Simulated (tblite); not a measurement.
**GaAlH4O (SMILES [AlH2][O][GaH2]): a first try and a second**

Wanted: energy and gradient of GaAlH4O, GFN1-xTB.

The calculation is run with tblite 0.8.0.

10 further runs of the same task are left out: 1 that didn't finish, 9 set aside as unsound or not needed.

## (1) Starting point

GaAlH4O: 7 atoms, total charge 0, spin state singlet. SMILES: `[AlH2][O][GaH2]`. One bond was lengthened or shortened from a relaxed shape.

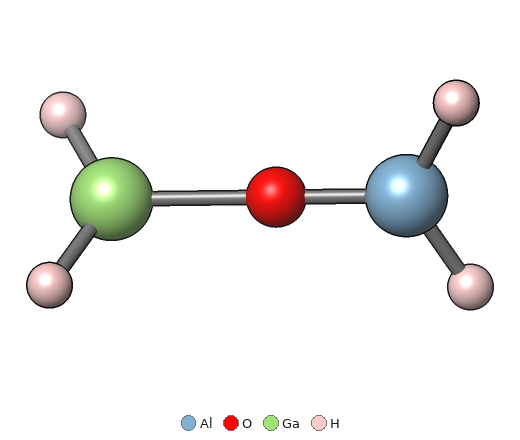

Viewed from a chosen angle; aluminium light blue, oxygen red, gallium green, hydrogen pink.

## (2) The input as first written

xtb_job.py reads:

```python
import json
import numpy as np
from ase import Atom, Atoms
from tblite.ase import TBLite
from ase.units import Hartree
from ase.units import Debye

molecule = Atoms([
    Atom("Al", (-1.425750, 0.053540, -0.940530)),
    Atom("O", (-0.027230, 0.002820, -0.018210)),
    Atom("Ga", (1.740868, -0.062745, 1.146031)),
    Atom("H", (-2.295360, -1.208530, -1.020910)),
    Atom("H", (-1.777930, 1.358760, -1.666120)),
    Atom("H", (1.780958, 0.806765, 2.433451)),
    Atom("H", (2.888268, -0.983385, 0.648261)),
])
start = molecule.get_positions()

molecule.calc = TBLite(
    method="GFN1-xTB",
    charge=0,
    multiplicity=1,
    max_iterations=80,
    solvation=("alpb", "dcm"),
    verbosity=0,
)
print(f"Potential energy: {molecule.get_potential_energy() / Hartree:.6f} Eh")
print(f"Dipole: {np.linalg.norm(molecule.get_dipole_moment()) / Debye:.4f} D")
for a, q in zip(molecule, molecule.get_charges()):
    print(f"{a.symbol}{a.index + 1} {q:+.4f}")
print("Forces (eV/angstrom):")
for a, F in zip(molecule, molecule.get_forces()):
    print(f"{a.symbol:<2} {F[0]:11.6f} {F[1]:11.6f} {F[2]:11.6f}")
json.dump(dict(energy=molecule.get_potential_energy(), forces=molecule.get_forces().tolist(), dipole=molecule.get_dipole_moment().tolist(), charges=molecule.get_charges().tolist(),
               symbols=molecule.get_chemical_symbols(), start=start.tolist(), final=molecule.positions.tolist()), open("results.json", "w"))
```

Launch:

```bash
python xtb_job.py
```

Standard output:

```text
tblite.exceptions.TBLiteRuntimeError: String value for epsilon was not found among database of solvents

The above exception was the direct cause of the following exception:

ase.calculators.calculator.InputError: String value for epsilon was not found among database of solvents
```

Run time: 0.12 s. Hardware: 1 thread of Intel Xeon 6975P-C (Granite Rapids), shared host.

## (3) What went wrong

The input was rejected.

The log says `ase.calculators.calculator.InputError: String value for epsilon was not found among database of solvents`. What is wrong: the input names a solvent that the program doesn't know. Among its listed settings the sound run differs in this, and the input shows the rest: solvent model none in place of ALPB.

## (4) Try two

script.py reads:

```python
"""GFN1-xTB energy and gradient with ASE"""
import json
import numpy as np
from ase import Atom, Atoms
from tblite.ase import TBLite
from ase.units import Hartree
from ase.units import Debye

molecule = Atoms([
    Atom("Al", (-1.425750, 0.053540, -0.940530)),
    Atom("O", (-0.027230, 0.002820, -0.018210)),
    Atom("Ga", (1.740868, -0.062745, 1.146031)),
    Atom("H", (-2.295360, -1.208530, -1.020910)),
    Atom("H", (-1.777930, 1.358760, -1.666120)),
    Atom("H", (1.780958, 0.806765, 2.433451)),
    Atom("H", (2.888268, -0.983385, 0.648261)),
])
start = molecule.get_positions()

molecule.calc = TBLite(method="GFN1-xTB", verbosity=0)
print(f"Potential energy: {molecule.get_potential_energy() / Hartree:.6f} Eh")
print(f"Dipole: {np.linalg.norm(molecule.get_dipole_moment()) / Debye:.4f} D")
print("Charges:", np.round(molecule.get_charges(), 4))
print("Forces (eV/angstrom):")
for a, F in zip(molecule, molecule.get_forces()):
    print(f"{a.symbol:<2} {F[0]:11.6f} {F[1]:11.6f} {F[2]:11.6f}")
json.dump(dict(energy=molecule.get_potential_energy(), forces=molecule.get_forces().tolist(), dipole=molecule.get_dipole_moment().tolist(), charges=molecule.get_charges().tolist(),
               symbols=molecule.get_chemical_symbols(), start=start.tolist(), final=molecule.positions.tolist()), open("results.json", "w"))
```

Launch:

```bash
python script.py
```

Standard output:

```text
Potential energy: -9.524414 Eh
Dipole: 2.6841 D
Charges: [ 0.4529 -0.5702  0.5016 -0.1216 -0.1215 -0.0707 -0.0705]
Forces (eV/angstrom):
Al   -0.385993    0.009468   -0.253470
O     2.178294   -0.079172    1.433331
Ga   -1.332209    0.046934   -0.858233
H     0.091511    0.018683    0.065096
H     0.094261   -0.021100    0.056586
H    -0.255319   -0.114587   -0.337573
H    -0.390545    0.139774   -0.105736
```

It took 0.12 s on 1 thread of Intel Xeon 6975P-C (Granite Rapids), shared host.

## (5) Outcome

At GFN1-xTB:

```
                quantity        value
            total energy  -9.52441 Eh
           dipole moment       2.68 D
largest force on an atom   2.609 eV/Å
```

What this shows: Mulliken charges run from -0.57 on O2 to +0.50 on Ga3.
